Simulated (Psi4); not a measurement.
# UMP2/cc-pVDZ run of Si2NH6 (SMILES [SiH2]N[SiH3])

What is the vertical doublet–quartet gap of Si2NH6 at UMP2/cc-pVDZ? 

Program for the calculation: Psi4 1.11.

3 further runs of the same task are left out: 3 set aside as unsound or not needed. Runs told in other sessions of the task aren't counted.

## Step 1: The structure to begin with

The species is Si2NH6 (9 atoms), meant as a doublet with charge 0. As SMILES, `[SiH2]N[SiH3]`. Geometry: relaxed at PBE0-D4/def2-TZVP. This is one conformer, not always the lowest.

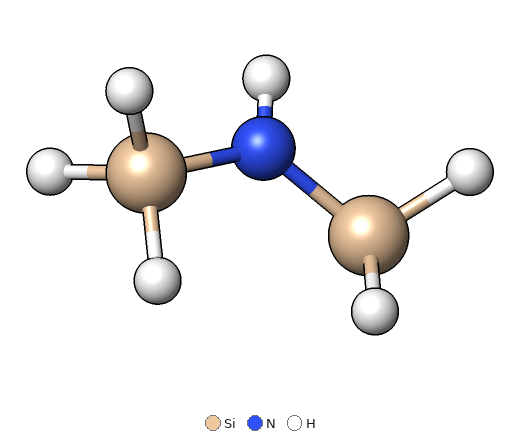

The structure, seen from a chosen angle (silicon light orange, nitrogen blue, hydrogen white).

## Step 2: The energy at UMP2/cc-pVDZ

Contents of input.in:

```
memory 2200 MB

molecule geom {
  0 2
  Si
  N 1 R2
  Si 2 R3 1 A3
  H 1 R4 2 A4 3 D4
  H 1 R5 4 A5 2 D5
  H 2 R6 1 A6 4 D6
  H 3 R7 2 A7 6 D7
  H 3 R8 7 A8 2 D8
  H 3 R9 8 A9 7 D9

  R2 = 1.729579
  R3 = 1.730569
  A3 = 128.06397
  R4 = 1.490996
  A4 = 107.66373
  D4 = -30.47035
  R5 = 1.49446
  A5 = 110.67364
  D5 = 118.70779
  R6 = 1.011092
  A6 = 115.06975
  D6 = 159.24056
  R7 = 1.487678
  A7 = 111.05196
  D7 = -62.8155
  R8 = 1.483312
  A8 = 109.7886
  D8 = 118.0655
  R9 = 1.488286
  A9 = 109.51032
  D9 = -117.82574
  symmetry c1
  no_reorient
  no_com
}

set {
  reference uhf
  puream true
  e_convergence 1e-09
  d_convergence 1e-08
  scf_type pk
  num_frozen_docc 11
  mp2_type conv
  maxiter 100
}

energy("mp2/cc-pVDZ")
```

Started as:

```console
$ psi4 -n 1 input.in input.out
```

input.out:

```text
[...]
  Running in c1 symmetry.
[...]
  Nuclear repulsion =  147.533664529190872
[...]
  Multiplicity = 2
[...]
  Nalpha       = 21
  Nbeta        = 20
[...]
    Number of basis functions: 80
[...]
   @UHF iter   1:  -635.70189482378100   -6.53674e-01   4.99686e-03 DIIS/ADIIS
[...]
   @UHF iter  13:  -635.80034757930810   -6.48015e-12   8.52529e-09 DIIS
[...]
   @S^2 Observed:                7.546938601E-01
[...]
    Orbital Energies [Eh]
    ---------------------
    Alpha Occupied:
       1A    -68.798050     2A    -68.797895     3A    -15.547610
       4A     -6.145502     5A     -6.144206     6A     -4.256274
       7A     -4.250971     8A     -4.250458     9A     -4.250007
      10A     -4.248897    11A     -4.248298    12A     -1.144452
      13A     -0.740902    14A     -0.715324    15A     -0.602691
      16A     -0.531780    17A     -0.512466    18A     -0.484608
      19A     -0.471175    20A     -0.436267    21A     -0.305642
    Alpha Virtual:
      22A      0.131695    23A      0.170111    24A      0.189060
      25A      0.198157    26A      0.216437    27A      0.224716
[...]
  @UHF Final Energy:  -635.80034757930810
   => Energetics <=
    Nuclear Repulsion Energy =            147.5336645291908724
    One-Electron Energy =               -1173.3830575396004861
    Two-Electron Energy =                 390.0490454311014901
    Total Energy =                       -635.8003475793080952
  UHF NO Occupations:
  HONO-2 :   19  A 1.9996156
  HONO-1 :   20  A 1.9981990
  HONO-0 :   21  A 1.0000000
  LUNO+0 :   22  A 0.0018010
  LUNO+1 :   23  A 0.0003844
[...]
 Multipole Moments:
 ------------------------------------------------------------------------------------
     Multipole            Electronic (a.u.)      Nuclear  (a.u.)        Total (a.u.)
 ------------------------------------------------------------------------------------
 L = 1.  Multiply by 2.5417464519 to convert [e a0] to [Debye]
 Dipole X            :         -1.2461051            1.1036182           -0.1424869
 Dipole Y            :          1.2814063           -0.9848027            0.2966036
 Dipole Z            :         -1.2969867            1.4950531            0.1980664
 Magnitude           :                                                    0.3840657
[...]
	SCS-MP2 Total Energy (a.u.)        :  -636.16797793313663
	SOS-MP2 Total Energy (a.u.)        :  -636.17230591458224
	SCSN-MP2 Total Energy (a.u.)       :  -635.92856814575566
[...]
	SOS-PI-MP2 Total Energy (a.u.)     :  -636.20091809421876
[...]
	MP2 Total Energy (a.u.)            :  -636.15932197024529
[...]
```

Wall time 6 s (1 thread of AMD EPYC 9R45 (Zen 5), shared host); peak memory 0.37 GiB.

## Step 3: The quartet at the same level

Contents of input.json:

```json
{
 "schema_name": "qcschema_input",
 "schema_version": 1,
 "molecule": {
  "schema_name": "qcschema_molecule",
  "schema_version": 2,
  "symbols": ["Si", "N", "Si", "H", "H", "H", "H", "H", "H"],
  "geometry": [-2.2693721, 1.74856358, -1.79221626, 0.37208707, 1.18259061, 0.0476211, 1.15594547, -1.55052029, 1.66333693, -3.05474228, -0.70297812, -2.93757926, -1.59285015, 3.61580197, -3.80005026, 1.44393973, 2.71988281, 0.41989714, 3.74657101, -2.4122354, 0.99286211, -0.71469442, -3.5024184, 0.92313121, 1.08016745, -1.18618109, 4.45106091],
  "molecular_charge": 0,
  "molecular_multiplicity": 4,
  "fix_symmetry": "c1"
 },
 "driver": "energy",
 "model": {
  "method": "mp2",
  "basis": "cc-pVDZ"
 },
 "keywords": {
  "reference": "uhf",
  "puream": true,
  "e_convergence": 1e-09,
  "d_convergence": 1e-08,
  "scf_type": "pk",
  "num_frozen_docc": 11,
  "mp2_type": "conv",
  "maxiter": 100
 }
}
```

Started as:

```console
$ psi4 --qcschema input.json -n 1 --memory 2200MB
```

stdout:

```text
[...]
  Running in c1 symmetry.
[...]
  Nuclear repulsion =  147.533691585617134
[...]
  Multiplicity = 4
[...]
  Nalpha       = 22
  Nbeta        = 19
[...]
    Number of basis functions: 80
[...]
   @UHF iter   1:  -635.39180350892707   -3.43581e-01   4.93205e-03 ADIIS/DIIS
[...]
   @UHF iter  20:  -635.57022318851602   -1.70530e-12   5.15604e-09 DIIS
[...]
   @S^2 Observed:                3.763058272E+00
[...]
    Orbital Energies [Eh]
    ---------------------
    Alpha Occupied:
       1A    -68.818452     2A    -68.814379     3A    -15.680714
       4A     -6.167898     5A     -6.164083     6A     -4.276205
       7A     -4.275283     8A     -4.273200     9A     -4.273080
      10A     -4.269331    11A     -4.265779    12A     -1.309193
      13A     -0.805669    14A     -0.792470    15A     -0.673760
      16A     -0.661779    17A     -0.594443    18A     -0.501213
      19A     -0.492956    20A     -0.479497    21A     -0.345200
      22A     -0.109091
    Alpha Virtual:
      23A      0.134372    24A      0.143623    25A      0.162317
[...]
  @UHF Final Energy:  -635.57022318851602
   => Energetics <=
    Nuclear Repulsion Energy =            147.5336915856171345
    One-Electron Energy =               -1171.6715801110581197
    Two-Electron Energy =                 388.5676653369249607
    Total Energy =                       -635.5702231885160245
  UHF NO Occupations:
  HONO-2 :   20  A 1.0000000
  HONO-1 :   21  A 1.0000000
  HONO-0 :   22  A 1.0000000
  LUNO+0 :   23  A 0.0027341
  LUNO+1 :   24  A 0.0015101
[...]
 Multipole Moments:
 ------------------------------------------------------------------------------------
     Multipole            Electronic (a.u.)      Nuclear  (a.u.)        Total (a.u.)
 ------------------------------------------------------------------------------------
 L = 1.  Multiply by 2.5417464519 to convert [e a0] to [Debye]
 Dipole X            :         -1.0447074            1.4243407            0.3796333
 Dipole Y            :          1.4620643           -1.5412695           -0.0792052
 Dipole Z            :          0.1487207            0.1368717            0.2855925
 Magnitude           :                                                    0.4816202
[...]
	SCS-MP2 Total Energy (a.u.)        :  -635.90997677976634
	SOS-MP2 Total Energy (a.u.)        :  -635.91214455545173
	SCSN-MP2 Total Energy (a.u.)       :  -635.69765001116104
[...]
	SOS-PI-MP2 Total Energy (a.u.)     :  -635.93844619906213
[...]
	MP2 Total Energy (a.u.)            :  -635.90564122839589
[...]
```

The result, in JSON:

```text
{
 "driver": "energy",
 "model": {
  "method": "mp2",
  "basis": "cc-pVDZ"
 },
 "success": true,
 "return_result": -635.9056412283959,
 "properties": {
  "calcinfo_nbasis": 80,
  "calcinfo_nmo": 80,
  "calcinfo_nalpha": 22,
  "calcinfo_nbeta": 19,
  "calcinfo_natom": 9,
  "nuclear_repulsion_energy": 147.53369158561713,
  "return_energy": -635.9056412283959,
  "scf_one_electron_energy": -1171.6715801110581,
  "scf_two_electron_energy": 388.56766533692496,
  "scf_dipole_moment": [0.3796333057896397, -0.07920518810177102, 0.28559248202950815],
  "scf_total_energy": -635.570223188516,
  "scf_iterations": 20,
  "mp2_same_spin_correlation_energy": -0.07240160377555147,
  "mp2_opposite_spin_correlation_energy": -0.26301643610436193,
  "mp2_singles_energy": 0.0,
  "mp2_doubles_energy": -0.33541803987991337,
  "mp2_correlation_energy": -0.33541803987986896,
  "mp2_total_energy": -635.9056412283959
 }
}
```

Run time: 6.3 s. Hardware: 1 thread of AMD EPYC 9R45 (Zen 5), shared host; peak memory 0.42 GiB.

## Step 4: Results

Level: UMP2/cc-pVDZ, 11 core orbitals frozen.

| quantity | value |
| --- | --- |
| doublet: total energy | -636.15932 Eh |
| doublet: HOMO energy (Hartree–Fock orbitals) (highest over α and β) | -8.32 eV |
| doublet: LUMO energy (Hartree–Fock orbitals) (lowest over α and β) | 1.95 eV |
| doublet: correlation energy (11 core orbitals frozen) | -359.0 mEh |
| doublet: ⟨S²⟩ of the reference determinant | 0.755 |
| quartet: total energy | -635.90564 Eh |
| quartet: HOMO energy (Hartree–Fock orbitals) (highest over α and β) | -2.97 eV |
| quartet: LUMO energy (Hartree–Fock orbitals) (lowest over α and β) | -1.16 eV |
| quartet: correlation energy (11 core orbitals frozen) | -335.4 mEh |
| quartet: ⟨S²⟩ of the reference determinant | 3.763 |
| vertical energy of the quartet above the doublet | 6.903 eV |

**Reading.** At this shape the quartet lies 6.90 eV (159 kcal/mol) above the doublet.
